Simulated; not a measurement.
# H4N2Si···NH3: what the fields show

```xyz
11

Si   -1.0289    0.0676    0.5596
H     1.9803    0.0261    1.5648
N     2.2648   -0.0324    0.5786
H     1.7722   -0.8547    0.2070
H     1.8065    0.7664    0.1213
N    -0.8226    1.3454   -0.6159
H    -0.7335    1.2561   -1.6308
H    -0.8856    2.3210   -0.3280
N    -0.9259   -1.3170   -0.5025
H    -1.0622   -2.2571   -0.1332
H    -0.8304   -1.3213   -1.5207
```

Level of theory: RKS PBE-D4/6-31G*.

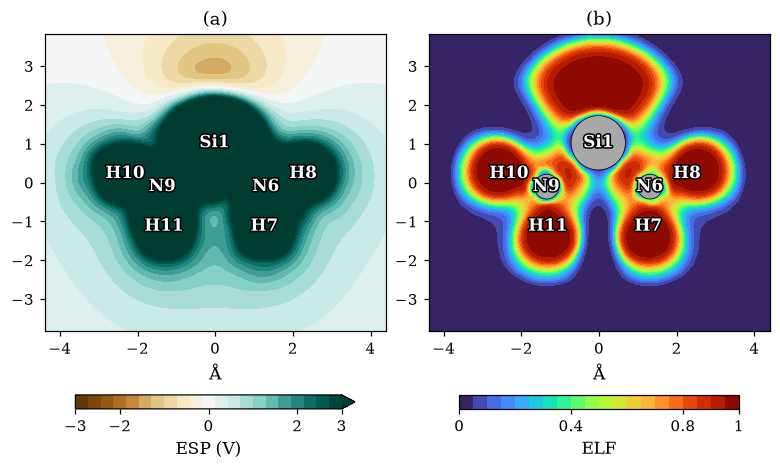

Figure 1. (a) molecular electrostatic potential; (b) ELF on the plane of atoms Si1, N6 and H7. Grey discs cover the atomic cores in the ELF map.

What does the map show?

Answer.
- The section cuts through Si, N and H sites.
- Si–N (1.75 Å): the ELF peaks at about 0.90 between the atoms: a polar covalent bond.
- N–H (1.02 Å): the ELF climbs to about 1 towards the hydrogen, as it does in any bond to H (an ordinary covalent bond to hydrogen).
- The ELF also peaks beside Si1, away from the bonds: lone-pair regions.
- Outside the dense part of the complex the potential is most negative (−1.4 V) near Si1.

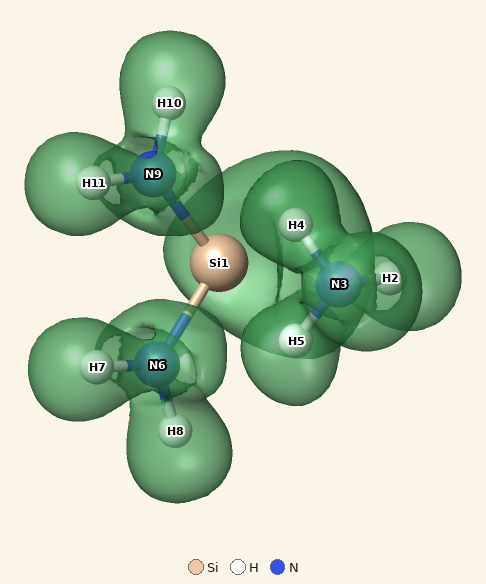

Figure 2. Isosurface of the electron localisation function at 0.75 (green), seen at a tilt. Core shells and regions of very low density are left out.

What do the ELF domains correspond to?

Answer. At this value the surface marks out one lobe on Si, pointing away from the bonds (lone pairs) and three joined regions spread over several atoms (H, N), in which their bonds and any lone pairs are merged. Along the contacts the grid gives the following. Si1···N3 (3.30 Å): the ELF dips to about 0.05 between them.

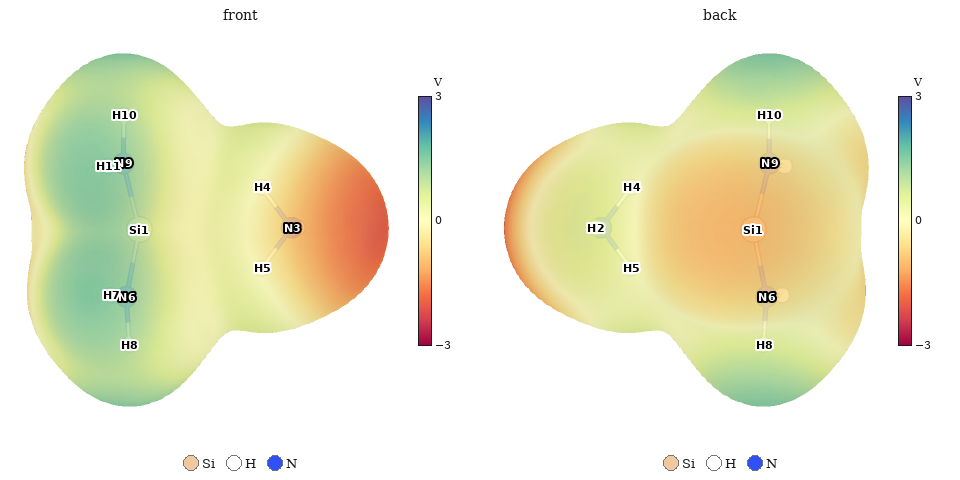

Figure 3. The electrostatic potential painted on the density surface at 0.001 e/bohr³, seen from the front and from behind; red is negative and blue positive.

Where is the surface potential most negative and most positive?

Answer. The most negative region (about −2.0 V) lies over N3, the most positive (about +1.6 V) over H7, H10 and H11. N3 is a likely acceptor of a hydrogen bond.

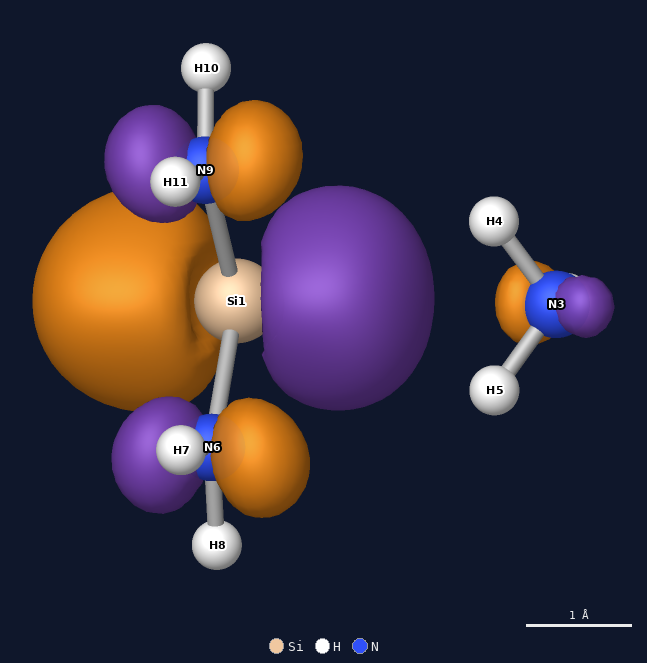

Figure 4. The LUMO at ±0.15 Å⁻³ᐟ² (orange and purple are the two phases), seen across its widest extent.

Where does this orbital lie, and at what energy?

Answer. It lies mainly on Si1 (about 65 %), N6 (about 10 %) and N9 (about 10 %). Its energy is −0.97 eV.

The PBE-D4/6-31G* relaxation behind this (11 atoms in its input) took 22 s (wall time) on one thread of Arm Neoverse V1, with a peak memory of 0.12 GiB. Command: `dft run input.yaml --threads 1 --pin off --max-ram 2048MiB --backend cpu --events-out ev --progress --plain --runs-dir out`. The host was shared, so the time is rough. The program was a development build.
